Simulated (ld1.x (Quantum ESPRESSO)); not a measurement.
# Pseudopotential generation for F: PAW, PBE

Aim: build the potential from the settings below, then test how well it stands in for the atom: other configurations, scattering, ghost states and the plane-wave cutoff that it needs.

Method: ld1.x (Quantum ESPRESSO) 7.5, PBE, scalar-relativistic.

## 1. Settings

Typed settings, in words:

| Quantity | Value |
| --- | --- |
| element | fluorine (F, Z = 9) |
| type | PAW |
| frozen core | [He] |
| valence charge | 7 |
| reference configuration | 2s2 2p5 |
| partial waves | 2s (bound): rcut 0.75, rcutus 0.85 bohr; 2s channel at -1.9 Ry: rcut 0.75, rcutus 0.85 bohr; 2p (bound): rcut 0.80, rcutus 1.10 bohr; 2p channel at 0.7 Ry: rcut 0.80, rcutus 1.10 bohr; 3d channel at 0.2 Ry: rcut 1.10, rcutus 1.25 bohr; 3d channel at 0.6 Ry: rcut 1.10, rcutus 1.25 bohr |
| local potential | all-electron potential smoothed inside 0.70 bohr (lloc = -1) |
| core correction | Bessel-smoothed model core inside 0.55 bohr |
| augmentation charge | BG, radius 0.75 bohr |

An earlier all-electron run gives the scale for the radii.

All-electron outer shells of the reference configuration (PBE, scalar-relativistic, ld1.x):

```json
{"shell": "1s", "level (eV)": "-663.37", "outermost node (bohr)": "–", "outermost maximum (bohr)": "0.11"}
{"shell": "2s", "level (eV)": "-29.90", "outermost node (bohr)": "0.24", "outermost maximum (bohr)": "0.76"}
{"shell": "2p", "level (eV)": "-11.11", "outermost node (bohr)": "–", "outermost maximum (bohr)": "0.71"}
```

## 2. The generation run

F.in reads:

```
 &input
   title='F', zed=9., rel=1, dft='PBE', iswitch=3,
   config='[He] 2s2 2p5 3d-2',
   nld=3, rlderiv=1.35, eminld=-4.0, emaxld=5.0, deld=0.02
 /
 &inputp
   pseudotype=3, lpaw=.true., tm=.true., lloc=-1, rcloc=0.70,
   nlcc=.true., new_core_ps=.true., rcore=0.55,
   which_augfun='BG', rmatch_augfun=0.75,
   file_pseudopw='F.UPF', file_wfcaegen='ae.wfc', file_wfcncgen='nc.wfc', file_beta='beta', file_chi='chi', file_wfcusgen='us.wfc'
 /
6
2S  1  0   2.00   0.00  0.75  0.85  0.0
2S  1  0   0.00  -1.90  0.75  0.85  0.0
2P  2  1   5.00   0.00  0.80  1.10  0.0
2P  2  1   0.00   0.70  0.80  1.10  0.0
3D  3  2  -2.00   0.20  1.10  1.25  0.0
3D  3  2  -2.00   0.60  1.10  1.25  0.0
 &test
   configts(1)='2s2 2p5'
 /
```

Command:

```console
ld1.x < F.in > F.out
```

Output in F.out (without the banner and most projector matrices):

```text
     Program LD1 v.7.5
     --------------------------- All-electron run ----------------------------

     F
     scalar relativistic calculation

     atomic number is  9.00
     dft =PBE   lsd =0 sic =0 latt =0  beta=0.20 tr2=1.0E-14
     Exchange-correlation= PBE
                           (   1   4   3   4   0   0   0)
     mesh =1105 r(mesh) =  99.76081 a.u. xmin = -7.00 dx = 0.01250
     1 Ry =  13.60569312 eV, c = 137.03599908

     n l     nl                  e(Ry)          e(Ha)          e(eV)
     1 0     1S 1( 2.00)       -48.7570       -24.3785      -663.3734
     2 0     2S 1( 2.00)        -2.1976        -1.0988       -29.8996
     2 1     2P 1( 5.00)        -0.8167        -0.4083       -11.1117

     final scf error:  6.3E-15 reached in  26 iterations

     Etot =    -199.489330 Ry,     -99.744665 Ha,   -2714.190600 eV

     Ekin =     199.322998 Ry,      99.661499 Ha,    2711.927538 eV
     Encl =    -477.724055 Ry,    -238.862027 Ha,   -6499.766885 eV
     Eh   =      99.339620 Ry,      49.669810 Ha,    1351.584389 eV
     Exc  =     -20.427893 Ry,     -10.213946 Ha,    -277.935642 eV

     normalization and overlap integrals

     s(1S/1S) =  1.000000  <r> =   0.1763  <r2> =    0.0420  r(max) =   0.1139
     s(2S/2S) =  1.000000  <r> =   1.0034  <r2> =    1.2282  r(max) =   0.7617
     s(2P/2P) =  1.000000  <r> =   1.1050  <r2> =    1.6384  r(max) =   0.7066

     ------------------------ End of All-electron run ------------------------

     --------------------- Generating PAW atomic setup --------------------

      Generating local potential from pseudized AE potential:
      Matching radius rcloc =   0.7000

      Local pseudo, rcloc= 0.707 Estimated cut-off energy=    48.44 Ry

      Computing core charge for nlcc:

       r > 0.55 : true rho core
      Core charge pseudized with two Bessel functions
      Integrated core pseudo-charge :   0.33
      Wfc-us  2S rcutus= 0.842  Estimated cut-off energy=    64.01 Ry
      Wfc-us  2S rcutus= 0.842  Estimated cut-off energy=    64.59 Ry
      Wfc-us  2P rcutus= 1.108  Estimated cut-off energy=    63.16 Ry
      Wfc-us  2P rcutus= 1.108  Estimated cut-off energy=    70.87 Ry
      Wfc-us  3D rcutus= 1.256  Estimated cut-off energy=    64.34 Ry
      Wfc-us  3D rcutus= 1.256  Estimated cut-off energy=    64.68 Ry

     Required augmentation: BG   radius:    0.750000
     Message from routine us2paw:
     WARNING: using Bloechl style augmentation functions is not a good idea, as analytical overlap are not implemented in pwscf: use BESSEL or GAUSS instead.
     Message from routine us2paw:
     WARNING: using Bloechl style augmentation functions is not a good idea, as analytical overlap are not implemented in pwscf: use BESSEL or GAUSS instead.
     Message from routine us2paw:
     WARNING: using Bloechl style augmentation functions is not a good idea, as analytical overlap are not implemented in pwscf: use BESSEL or GAUSS instead.
     Message from routine us2paw:
     WARNING: using Bloechl style augmentation functions is not a good idea, as analytical overlap are not implemented in pwscf: use BESSEL or GAUSS instead.
     [... 1 repeated line left out ...]
     WARNING: using Bloechl style augmentation functions is not a good idea, as analytical overlap are not implemented in pwscf: use BESSEL or GAUSS instead.
     [... 1 repeated line left out ...]
     WARNING: using Bloechl style augmentation functions is not a good idea, as analytical overlap are not implemented in pwscf: use BESSEL or GAUSS instead.
     [... 1 repeated line left out ...]
     WARNING: using Bloechl style augmentation functions is not a good idea, as analytical overlap are not implemented in pwscf: use BESSEL or GAUSS instead.
     [... 1 repeated line left out ...]
     WARNING: using Bloechl style augmentation functions is not a good idea, as analytical overlap are not implemented in pwscf: use BESSEL or GAUSS instead.
     [... 1 repeated line left out ...]
     WARNING: using Bloechl style augmentation functions is not a good idea, as analytical overlap are not implemented in pwscf: use BESSEL or GAUSS instead.
     [... 1 repeated line left out ...]
     WARNING: using Bloechl style augmentation functions is not a good idea, as analytical overlap are not implemented in pwscf: use BESSEL or GAUSS instead.
     [... 1 repeated line left out ...]
     WARNING: using Bloechl style augmentation functions is not a good idea, as analytical overlap are not implemented in pwscf: use BESSEL or GAUSS instead.
     [... 1 repeated line left out ...]
     WARNING: using Bloechl style augmentation functions is not a good idea, as analytical overlap are not implemented in pwscf: use BESSEL or GAUSS instead.
     [... 1 repeated line left out ...]
     WARNING: using Bloechl style augmentation functions is not a good idea, as analytical overlap are not implemented in pwscf: use BESSEL or GAUSS instead.
     [... 1 repeated line left out ...]
     WARNING: using Bloechl style augmentation functions is not a good idea, as analytical overlap are not implemented in pwscf: use BESSEL or GAUSS instead.
     [... 1 repeated line left out ...]
     WARNING: using Bloechl style augmentation functions is not a good idea, as analytical overlap are not implemented in pwscf: use BESSEL or GAUSS instead.
     [... 1 repeated line left out ...]
     WARNING: using Bloechl style augmentation functions is not a good idea, as analytical overlap are not implemented in pwscf: use BESSEL or GAUSS instead.
     [... 1 repeated line left out ...]
     WARNING: using Bloechl style augmentation functions is not a good idea, as analytical overlap are not implemented in pwscf: use BESSEL or GAUSS instead.
     [... 1 repeated line left out ...]
     WARNING: using Bloechl style augmentation functions is not a good idea, as analytical overlap are not implemented in pwscf: use BESSEL or GAUSS instead.
     [... 1 repeated line left out ...]
     WARNING: using Bloechl style augmentation functions is not a good idea, as analytical overlap are not implemented in pwscf: use BESSEL or GAUSS instead.
     [... 1 repeated line left out ...]
     WARNING: using Bloechl style augmentation functions is not a good idea, as analytical overlap are not implemented in pwscf: use BESSEL or GAUSS instead.
     [... 1 repeated line left out ...]
     WARNING: using Bloechl style augmentation functions is not a good idea, as analytical overlap are not implemented in pwscf: use BESSEL or GAUSS instead.
     [... 1 repeated line left out ...]
     WARNING: using Bloechl style augmentation functions is not a good idea, as analytical overlap are not implemented in pwscf: use BESSEL or GAUSS instead.
     [... 1 repeated line left out ...]
     WARNING: using Bloechl style augmentation functions is not a good idea, as analytical overlap are not implemented in pwscf: use BESSEL or GAUSS instead.
     [... 1 repeated line left out ...]
     WARNING: using Bloechl style augmentation functions is not a good idea, as analytical overlap are not implemented in pwscf: use BESSEL or GAUSS instead.
     [... 1 repeated line left out ...]
     WARNING: using Bloechl style augmentation functions is not a good idea, as analytical overlap are not implemented in pwscf: use BESSEL or GAUSS instead.
     [... 1 repeated line left out ...]
     WARNING: using Bloechl style augmentation functions is not a good idea, as analytical overlap are not implemented in pwscf: use BESSEL or GAUSS instead.
     [... 1 repeated line left out ...]
     WARNING: using Bloechl style augmentation functions is not a good idea, as analytical overlap are not implemented in pwscf: use BESSEL or GAUSS instead.
     Gaussians generated with zeta:    56.250000

     Estimated PAW energy =  -59.076593 Ryd

     The PAW screened D coefficients
     3.43741     2.66418     0.00000     0.00000     0.00000     0.00000
     2.66418     2.06490     0.00000     0.00000     0.00000     0.00000
     0.00000     0.00000    -0.68654    -0.44097     0.00000     0.00000
     0.00000     0.00000    -0.44097    -0.26934     0.00000     0.00000
     0.00000     0.00000     0.00000     0.00000    -0.00626    -0.00678
     0.00000     0.00000     0.00000     0.00000    -0.00678    -0.00724

     The PAW descreened D coefficients (US)
     0.79129     0.60996     0.00000     0.00000     0.00000     0.00000
     0.60996     0.47017     0.00000     0.00000     0.00000     0.00000
     0.00000     0.00000     3.09504     2.42357     0.00000     0.00000
     0.00000     0.00000     2.42357     1.89311     0.00000     0.00000
     0.00000     0.00000     0.00000     0.00000    -0.06209    -0.05917
     0.00000     0.00000     0.00000     0.00000    -0.05917    -0.05602

     ------------------- End of pseudopotential generation -------------------

     [... the all-electron block is printed once more ...]


     Computing logarithmic derivative in   1.34520
     Computing logarithmic derivative in   1.34520
     Computing the partial wave expansion
     R is outside the sphere for l=    0 j= 0.00
     R is outside the sphere for l=    0 j= 0.00
     R is outside the sphere for l=    1 j= 0.00
     R is outside the sphere for l=    1 j= 0.00
     R is outside the sphere for l=    2 j= 0.00
     R is outside the sphere for l=    2 j= 0.00

     ---------------------- Testing the pseudopotential ----------------------

     F
     scalar relativistic calculation

     atomic number is  9.00   valence charge is  7.00
     dft = SLA  PW   PBX  PBC   lsd =0 sic =0 latt =0  beta=0.20 tr2=1.0E-14
     mesh =1105 r(mesh) =  99.76081 xmin = -7.00 dx = 0.01250

     n l     nl             e AE (Ry)        e PS (Ry)    De AE-PS (Ry)
     1 0     2S   1( 2.00)       -2.19758       -2.19762        0.00004
     2 1     2P   1( 5.00)       -0.81670       -0.81671        0.00001

     eps = 1.9E-19  iter =  6

     Etot =    -199.489330 Ry,     -99.744665 Ha,   -2714.190600 eV
     Etotps =   -59.076711 Ry,     -29.538355 Ha,    -803.779596 eV

     Ekin =      50.391555 Ry,      25.195778 Ha,     685.612036 eV
     Encl =    -131.495691 Ry,     -65.747846 Ha,   -1789.090022 eV
     Ehrt =      42.455311 Ry,      21.227655 Ha,     577.633927 eV
     Ecxc =     -20.427885 Ry,     -10.213943 Ha,    -277.935537 eV
     (Ecc =      -0.578424 Ry,      -0.289212 Ha,      -7.869864 eV)

     ---------------------- End of pseudopotential test ----------------------
```

It took 1.1 s on 1 thread of Neoverse-V1, shared host. (Generation and the later configuration tests together.)

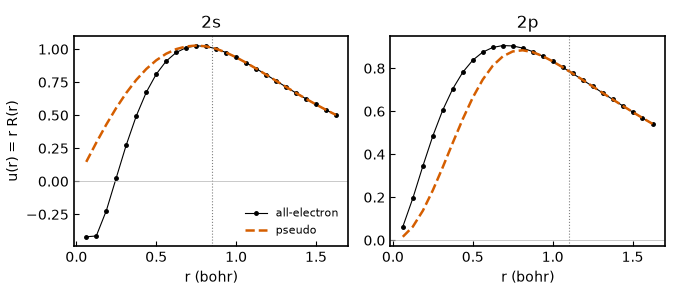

All-electron and pseudo partial waves (2s, 2p), with the matching radii dotted. The curves join 26 sampled radii.

## 3. Configuration tests

F.test.in reads:

```
 &input
   title='F', zed=9., rel=1, dft='PBE', iswitch=2,
   config='[He] 2s2 2p5 3d-2'
 /
 &test
   file_pseudo='F.UPF', nconf=8,
   configts(1)='2s2 2p5',
   configts(2)='2s2 2p4',
   configts(3)='2s2 2p3',
   configts(4)='2s2 2p2',
   configts(5)='2s2 2p1',
   configts(6)='2s1 2p6',
   configts(7)='2s1 2p5',
   configts(8)='2s2 2p5.3'
 /
```

Command:

```console
ld1.x < F.test.in > F.test.out
```

F.test.out, the pseudopotential blocks:

```text
     ---------------------- Testing the pseudopotential ----------------------

     F
     scalar relativistic calculation

     atomic number is  9.00   valence charge is  7.00
     dft =SLA  PW   PBX  PBC   lsd =0 sic =0 latt =0  beta=0.20 tr2=1.0E-14
     mesh =1105 r(mesh) =  99.76081 xmin = -7.00 dx = 0.01250

     n l     nl             e AE (Ry)        e PS (Ry)    De AE-PS (Ry)
     1 0     2S   1( 2.00)       -2.19758       -2.19762        0.00004
     2 1     2P   1( 5.00)       -0.81670       -0.81671        0.00001

     eps = 1.8E-19  iter =  6

     Etot =    -199.489330 Ry,     -99.744665 Ha,   -2714.190600 eV
     Etotps =   -59.076711 Ry,     -29.538355 Ha,    -803.779596 eV

     Ekin =      50.391555 Ry,      25.195778 Ha,     685.612036 eV
     Encl =    -131.495691 Ry,     -65.747846 Ha,   -1789.090022 eV
     Ehrt =      42.455311 Ry,      21.227655 Ha,     577.633927 eV
     Ecxc =     -20.427885 Ry,     -10.213943 Ha,    -277.935537 eV
     (Ecc =      -0.578424 Ry,      -0.289212 Ha,      -7.869864 eV)

     ---------------------- End of pseudopotential test ----------------------

     ---------------------- Testing the pseudopotential ----------------------

     F
     [...]
     n l     nl             e AE (Ry)        e PS (Ry)    De AE-PS (Ry)
     1 0     2S   1( 2.00)       -3.48292       -3.48282       -0.00010
     2 1     2P   1( 4.00)       -2.08065       -2.08061       -0.00005

     eps = 9.9E-15  iter =  9

     Etot =    -198.064175 Ry,     -99.032088 Ha,   -2694.800384 eV
     Etotps =   -57.651486 Ry,     -28.825743 Ha,    -784.388433 eV
     dEtot_ae =       1.425155 Ry
     dEtot_ps =       1.425224 Ry,   Delta E=      -0.000070 Ry

     [...]
     ---------------------- End of pseudopotential test ----------------------

     ---------------------- Testing the pseudopotential ----------------------

     F
     [...]
     n l     nl             e AE (Ry)        e PS (Ry)    De AE-PS (Ry)
     1 0     2S   1( 2.00)       -4.99731       -4.99706       -0.00025
     2 1     2P   1( 3.00)       -3.60167       -3.60150       -0.00017

     eps = 4.8E-15  iter =  9

     Etot =    -195.242940 Ry,     -97.621470 Ha,   -2656.415526 eV
     Etotps =   -54.830226 Ry,     -27.415113 Ha,    -746.003225 eV
     dEtot_ae =       4.246390 Ry
     dEtot_ps =       4.246485 Ry,   Delta E=      -0.000095 Ry

     [...]
     ---------------------- End of pseudopotential test ----------------------

     ---------------------- Testing the pseudopotential ----------------------

     F
     [...]
     n l     nl             e AE (Ry)        e PS (Ry)    De AE-PS (Ry)
     1 0     2S   1( 2.00)       -6.70364       -6.70346       -0.00018
     2 1     2P   1( 2.00)       -5.34782       -5.34726       -0.00056

     eps = 4.1E-15  iter = 14

     Etot =    -190.786158 Ry,     -95.393079 Ha,   -2595.777923 eV
     Etotps =   -50.373603 Ry,     -25.186801 Ha,    -685.367779 eV
     dEtot_ae =       8.703171 Ry
     dEtot_ps =       8.703108 Ry,   Delta E=       0.000063 Ry

     [...]
     ---------------------- End of pseudopotential test ----------------------
```

4 tests gave no usable energy difference (2s2 2p1; 2s1 2p6; 2s1 2p5; 2s2 2p5.3); the test run stopped with "negative rho".

The tests as a table, with energies relative to 2s2 2p5.

| valence configuration | charge | ΔE all-electron (eV) | error AE − PS (meV) |
| --- | --- | --- | --- |
| 2s2 2p4 | +1 | 19.390 | -1.0 |
| 2s2 2p3 | +2 | 57.775 | -1.3 |
| 2s2 2p2 | +3 | 118.413 | +0.9 |

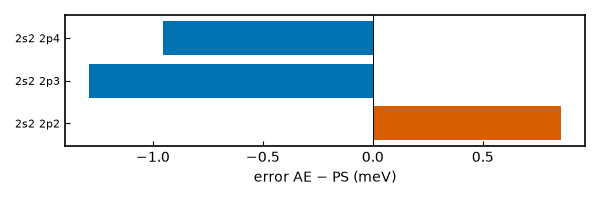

Error of the potential in each test configuration.

## 4. Logarithmic derivatives

Taken from the files of the generation run. The phase is arctan(r·u′/u) with u = r·R, unwrapped, with energies in Ry. A pole is an energy at which the radial function vanishes at the test radius. The pseudo phase is shifted by a multiple of π to meet the all-electron one at the reference energy. Levels narrower than the energy grid can be missing from the poles. Left out: d, where the overlap operator is not positive , so their phases aren't trusted. The last column is the largest difference on the grid between −1 and +1 Ry.

| channel | radius (bohr) | reference (Ry) | poles AE | poles PS | window around the reference with phases within 0.05 rad (Ry) | largest difference near zero (rad) |
| --- | --- | --- | --- | --- | --- | --- |
| s | 1.34 | -2.20 | 0.02 | 0.01 | the whole range | 0.001 |
| p | 1.34 | -0.82 | 1.12 | 1.12 | the whole range | 0.000 |

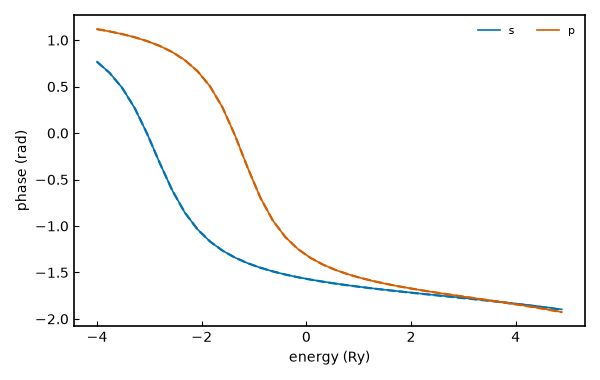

Phases by channel: all-electron solid, pseudo dashed.

## 5. Plane-wave convergence, by spherical Bessel functions

A separate test, outside the generator: the pseudo-atom's Hamiltonian at the reference potential is diagonalised in spherical Bessel functions j_l(qr) that vanish at 20 bohr, with q² up to the cutoff.

No cutoffs are read. The overlap operator is not positive in d (lowest eigenvalue -21.258), so the test is not defined there. The ghost test is not conclusive.

## 6. Summary of results

```
                                                quantity                                     value
                                                 cutoffs                            not determined
                                            bound ghosts                            not determined
                            largest test error (AE − PS)  -1.3 meV, for 2s2 2p3 (4 tests unsolved)
largest phase difference near zero energy, channels read                                 0.001 rad
         lowest eigenvalue of the overlap (Bessel basis)                               -21.258 (d)
```

**Reading.** The overlap operator is not positive definite in d, so a plane-wave run would break down once the basis is large enough. By total energies transferability is very good where solved: the largest error is 1.3 meV on 57.8 eV, for 2s2 2p3. The test run broke off, so later configurations gave nothing; the verdict rests on few tests. No cutoffs are read. Ghosts could not be judged. Near zero energy the phases of the channels with partial waves that could be evaluated agree within 0.001 rad. All of this concerns the isolated atom, not yet a solid.
